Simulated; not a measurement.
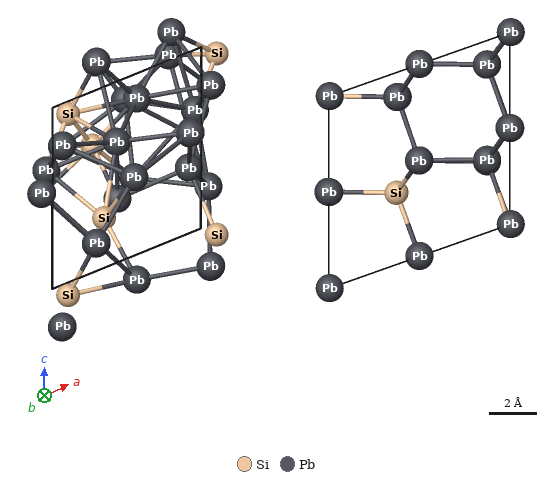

Two geometries of solid Si3Pb13 (a generated structure, set up in P1) (coarse preliminary run), drawn at one scale. One is the start of a relaxation, the other its converged end. The picture is a ball-and-stick view of the cell of the calculation, reduced to other axes, seen along the b axis. Lengths and directions refer to the drawn axes.

The calculation used DFT PBEsol, scalar-relativistic, plane waves, PAW. Settings: plane-wave cutoff 420 eV; k-point mesh 2 × 2 × 2; occupations gaussian; smearing width 0.1 eV; mesh shifted by (0.5, 0.5, 0.5); no spin polarisation; cell and atoms relaxed; force threshold 0.04 eV/Å; at most 50 steps.

Q: Which one is relaxed?

A: The left one is the relaxed one. Case: elements placed on the diamond lattice with unlike neighbours. The atom that moves furthest relative to the cell is a Si atom (2.38 Å along [−1 −1 3]). Largest moves by element: Si 2.38 Å, Pb 2.23 Å. The volume changes by −26.2 %, with a 9.472 → 8.171 Å (−13.7 %), b 9.472 → 8.990 Å (−5.1 %), c 9.472 → 8.932 Å (−5.7 %), α 60.0° → 60.3°, β 60.0° → 56.9°, γ 60.0° → 57.3°. Among the contacts that change: Si–Si 5.557 → 2.480 Å, Pb–Si 5.574 → 2.892 Å, Pb–Si 5.556 → 3.006 Å, Pb–Pb 5.563 → 3.237 Å. New bonds form, among them: Pb–Pb (5.50 → 3.25 Å), Pb–Pb (5.53 → 3.27 Å), Pb–Pb (5.53 → 3.30 Å), Pb–Pb (5.53 → 3.44 Å). Bonds break, among them: Pb–Si (2.88 → 4.36 Å). Bond angles that change, for instance: Pb–Pb–Pb 110.1° → 172.1°, Pb–Pb–Pb 110.2° → 171.4°, Pb–Pb–Pb 111.4° → 55.0°. The space group stays P1 (No. 1). After 42 accepted moves (45 points after the start) the energy has fallen by 349 meV per atom. Largest force component: 1.6 eV/Å at the start, 0.021 eV/Å at the end. Pressure: −0.21 GPa at the start and −0.02 GPa at the end. The line search rejected the trial steps at points 29, 38 of the run. At 1 point the geometry stayed and the basis and grid were re-selected for the new cell (energy shift of 0.4 meV per atom at most each time). The run took 12 min on 4 threads of Intel(R) Xeon(R) Platinum 8259CL CPU @ 2.50GHz (Skylake/Cascade Lake) (shared host), peak memory 1.7 GiB.
